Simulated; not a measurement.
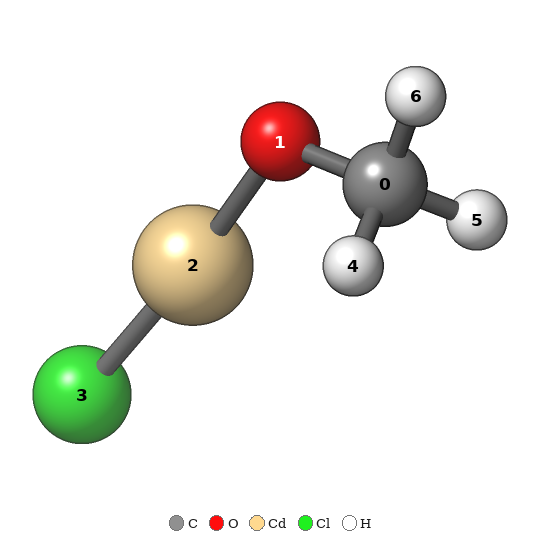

The picture shows the input geometry. Atoms are numbered from 0, in the order of the input.

Input file:

```yaml
crystal:
  periodic: [false, false, false]
  atoms:
    - {symbol: C, position_ang: [0.763657, 0.871593, 0.170443]}
    - {symbol: O, position_ang: [0.087351, -0.152983, 0.846663]}
    - {symbol: Cd, position_ang: [-1.151902, -1.375146, -0.058742]}
    - {symbol: Cl, position_ang: [-2.606267, -2.860187, -0.956463]}
    - {symbol: H, position_ang: [1.429715, 0.502057, -0.621951]}
    - {symbol: H, position_ang: [0.088522, 1.613538, -0.278774]}
    - {symbol: H, position_ang: [1.388945, 1.401127, 0.898834]}
basis:
  gaussian: {orbitals: def2-SVP}
hamiltonian: {xc: {name: revPBE}}
md: {timestep: 0.5 fs, n_steps: 50, ensemble: nvt_nose_hoover, temperature: 1000, initial_velocities: maxwell_boltzmann, seed: 96}
```

Command:

```sh
dft run in.yaml --threads 2 --pin off --events-out ev --progress --plain --max-ram 32768MiB --backend cpu
```

Result (its end):

```
mean field -20212.02941216 eV, -742.7783806913 hartree, gradient 2.3e-5 eV, S^2 0.000000; 1 other end points of the search recorded, 0 dependent functions left out
the calculation of the forces begins
reference -20212.02946318 eV, -742.7783825662 hartree; 27, 27 occupied and 65, 65 virtual orbitals, 978 factors
md step    50: t =    25.00 fs  T =   657.8 K  F+E_penalty+E_count = -20212.02941216 eV  E_kin = 0.425125 eV  conserved = -20211.61319776 eV  (28 SCF iters)
Total energy: -20212.02946318 eV, -742.7783825662 hartree
Atom 0 at     0.842968     0.975684     0.269725 Å, force    -1.322791    -1.059441     2.008203 eV/Å
Atom 1 at    -0.005696    -0.106346     0.852952 Å, force     1.290740     1.379303    -0.669257 eV/Å
Atom 2 at    -1.142435    -1.404583    -0.099583 Å, force     0.888086     1.034462     0.356681 eV/Å
Atom 3 at    -2.630672    -2.830748    -0.877058 Å, force    -1.091526    -1.141081    -0.619008 eV/Å
Atom 4 at     1.592059     0.677973    -0.446690 Å, force     0.845702    -0.858617    -0.700257 eV/Å
Atom 5 at     0.261737     1.752485    -0.260696 Å, force    -0.295354     0.358331     0.303061 eV/Å
Atom 6 at     1.387662     1.353321     1.184739 Å, force    -0.314857     0.287043    -0.679423 eV/Å
Dipole moment:     0.281573     0.248798    -0.128313 e Å
```

The run converged.

The calculation behind this (7 atoms in its input) took 86 s on 2 threads (processor not recorded). The program was a development build.
